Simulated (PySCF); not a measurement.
Input file:

```
{"job": {"kind": "nmr", "xc": "PBE0", "basis": "pcSseg-1", "pop": false}, "charge": 0, "multiplicity": 1}
C      2.171453     0.329923     0.339330
C      0.762463     0.733814     0.658862
O      0.345038     1.855645     0.636798
O     -0.040564    -0.301427     1.074184
C     -0.699896    -1.075870     0.081711
C     -1.509597    -0.196650    -0.884067
O     -2.403105     0.641640    -0.213749
H      2.174025    -0.407148    -0.461617
H      2.608866    -0.134582     1.221216
H      2.753688     1.198665     0.047950
H      0.022243    -1.683569    -0.480650
H     -1.365245    -1.728990     0.648790
H     -0.817029     0.389070    -1.509711
H     -2.107537    -0.839784    -1.533800
H     -1.894803     1.219260     0.374752
```

Command:

```sh
OMP_NUM_THREADS=1 python ens_run.py task.json out
```

Geometry: GFN2-xTB.

Method: PySCF 2.14.0, PBE0/pcSseg-1, SCF density, gas phase, non-relativistic.

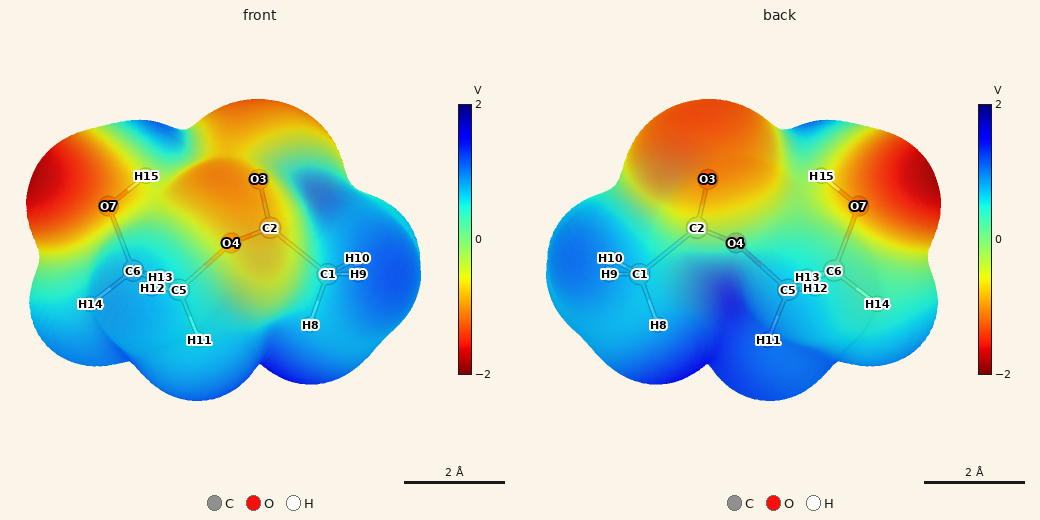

C₄H₈O₃ (SMILES CC(=O)OCCO). The molecular electrostatic potential painted on the density surface at 0.002 e/bohr³, seen from the front and from behind; red is negative and blue positive.

> Where is the surface potential most negative and most positive?

The most negative region (about −1.8 V, or −42 kcal/mol for a unit charge) lies over O7, the most positive (about +1.5 V, or +35 kcal/mol for a unit charge) over C2, C5 and H8. O7 is a likely acceptor of a hydrogen bond.

> What dipole moment does the calculation give?

Its dipole moment is 4.07 D.

The PBE0/pcSseg-1 NMR shielding run behind this (15 atoms in its input) took 19 s on one thread of AMD EPYC 7B13, with a peak memory of 0.82 GiB. The host was shared with other jobs.
